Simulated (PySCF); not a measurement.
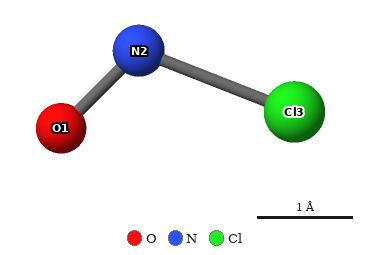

NOCl, before the relaxation. The picture is a ball-and-stick view, seen face on.

The start comes from GFN2-xTB. Its atoms were then displaced at random by about 0.01 Å.

All numbers below come from PySCF 2.14.0, density-fitted response routines, PBE0-D3(BJ)/def2-SVP geometry optimisation, gas phase.

```xyz
3

O    -1.1027   -0.3252    0.0018
N    -0.2694    0.4797   -0.0143
Cl    1.3781   -0.1894   -0.0067
```

Where does the relaxation end?

Answer. Cl3 moves most after the best rigid fit: 0.11 Å. Largest moves by element: Cl 0.11 Å, N 0.07 Å, O 0.04 Å. Some distances before and after: N2–Cl3 1.778 → 1.961 Å, O1–N2 1.159 → 1.130 Å. Over 4 geometry steps the energy falls by 3.61 kcal/mol.

The structure at the end:

```xyz
3

O    -1.1405   -0.3128    0.0017
N    -0.3429    0.4877   -0.0142
Cl    1.4894   -0.2099   -0.0067
```

After the run, drawn alike:

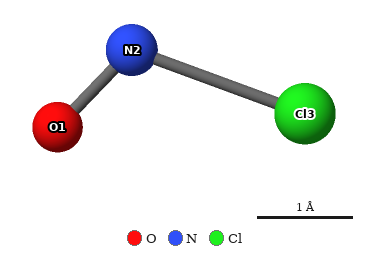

The PBE0-D3(BJ)/def2-SVP geometry optimisation behind this (3 atoms in its input) needed 2.5 s of wall time on one thread of Arm Neoverse V2, with a peak memory of 0.26 GiB. The host was shared with other jobs.
